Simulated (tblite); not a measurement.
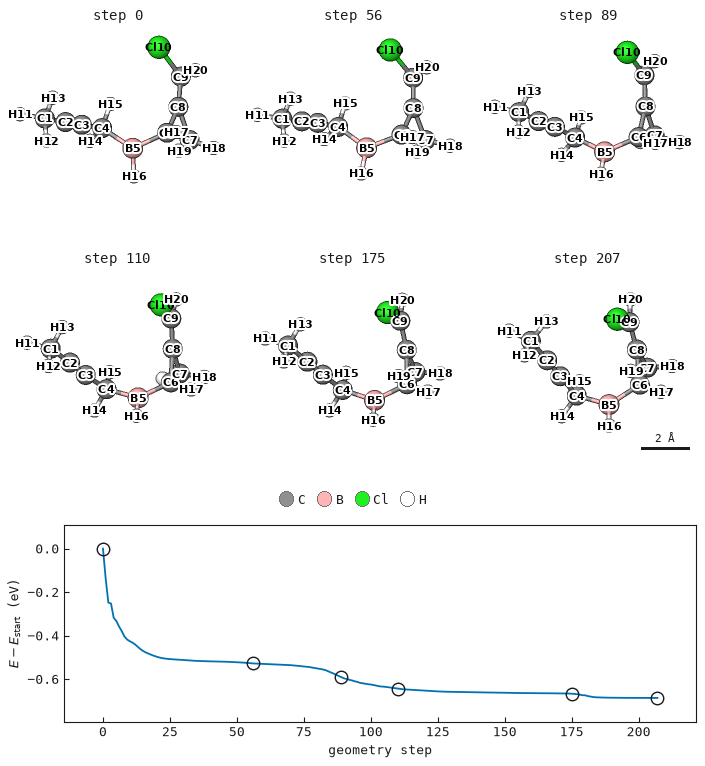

Frames of a relaxation of C₈H₁₀BCl, marked on the history of the run. A ball-and-stick model, seen at a tilt.

Theory: tblite, GFN2-xTB geometry optimisation, gas phase. 

**Describe the path.**

Cl10 moves most after the best rigid fit: 2.54 Å. By element the largest moves are Cl 2.54 Å, H 2.36 Å, C 1.67 Å, B 0.65 Å. Some distances before and after: B5–C6 1.599 → 1.551 Å, C7–H19 1.124 → 1.081 Å, C7–C8 1.492 → 1.451 Å, C8–C9 1.339 → 1.305 Å. Among the angles between lasting bonds that change: B5–C6–C7 110.9° → 122.2°, C6–C8–C9 155.8° → 147.0°, B5–C4–H15 108.0° → 115.6°. Over 207 geometry steps the energy falls by 0.686 eV. From step 0 to 56: H16 moves most (0.82 Å), energy −0.528 eV. From step 56 to 89: Cl10 moves most (0.83 Å), energy −0.063 eV. From step 89 to 110: Cl10 moves most (0.82 Å), energy −0.053 eV. From step 110 to 175: Cl10 moves most (0.49 Å), energy −0.023 eV. From step 175 to 207: H13 moves most (0.52 Å), energy −0.020 eV.

Timing: the GFN2-xTB geometry optimisation behind this (20 atoms in its input) needed 9.3 s of wall time on one thread of Intel Xeon at 2.5 GHz, with a peak memory of 0.18 GiB. The host was shared with other jobs, which can slow a run.
